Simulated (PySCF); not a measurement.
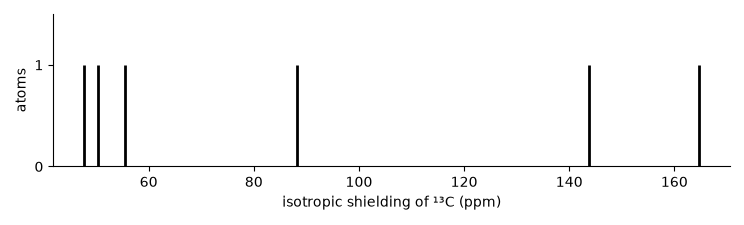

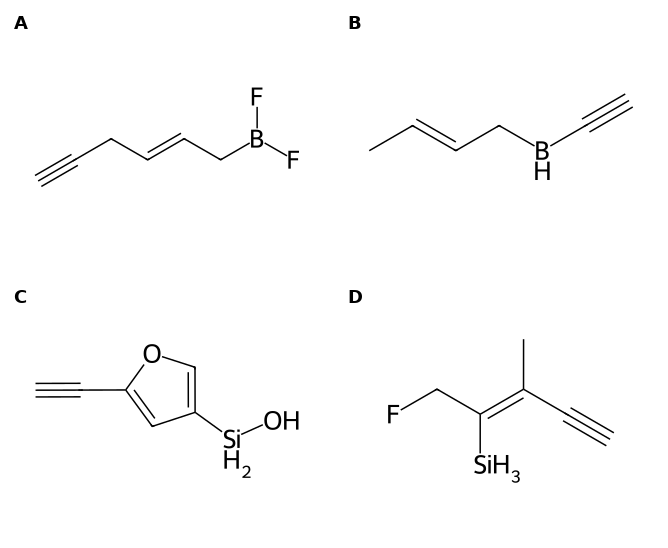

The sticks are computed shieldings of one of the molecules, for one fixed geometry (GFN2-xTB) with near-equal lines merged to their mean. Low shielding means a high chemical shift. Method: GIAO PBE0/pcSseg-1 NMR shielding, non-relativistic, gas phase (PySCF 2.14.0).

### Which molecule gives this pattern?

B, `C#CBC/C=C/C`. Its 6 C atoms give lines at 47.7, 50.3, 55.4, 88.2, 143.8, 164.7 ppm.

The geometry is semi-empirical. Around B, Si such bond lengths and angles can be off by a tenth of an ångström or more and by several degrees, and values that hang on the shape move with them.

Timing: 4 timed runs behind this (PBE0/pcSseg-1 NMR shielding; inputs of 15 to 17 atoms) took 39 to 55 s of wall time each, on one thread of Arm Neoverse N1. The hosts were shared with other jobs, which can slow a run.
